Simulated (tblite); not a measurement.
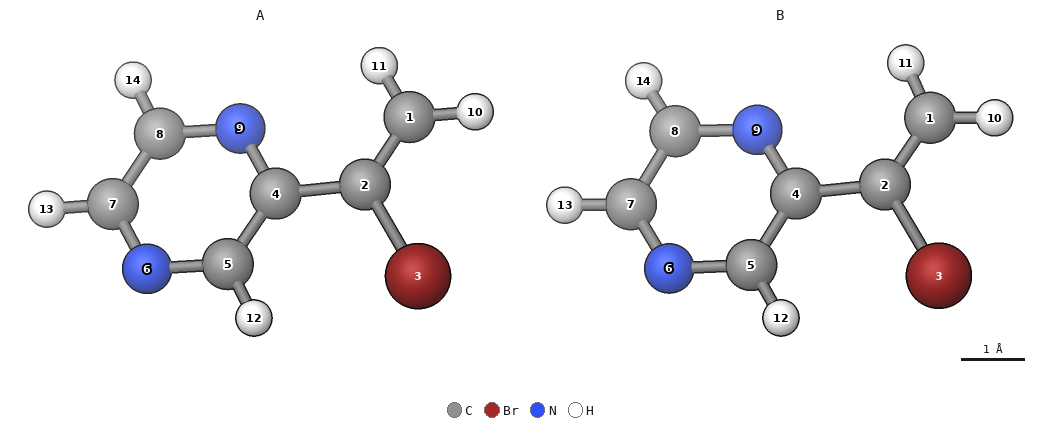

Two geometries of C6H5BrN2, drawn at one scale. One is the start of a relaxation, the other its converged end. Style: ball-and-stick. Shown at a tilt.

Level of theory: GFN2-xTB geometry optimisation, gas phase in tblite. 

### Which geometry has the lower energy?

Structure A is the relaxed one. H14 moves most after the best rigid fit: 0.15 Å. By element the largest moves are H 0.15 Å, C 0.09 Å, N 0.05 Å, Br 0.02 Å. Some distances before and after: C5–N6 1.349 → 1.321 Å, C7–C8 1.407 → 1.391 Å, C1–H10 1.063 → 1.076 Å, C5–H12 1.092 → 1.081 Å. Among the angles between lasting bonds that change: N9–C8–H14 124.0° → 116.1°, C8–C7–H13 116.3° → 122.4°, N6–C7–H13 122.6° → 116.6°. Over 26 geometry steps the energy falls by 0.320 eV. Cost: 0.19 s on 1 thread of Arm Neoverse V1, on a shared host.
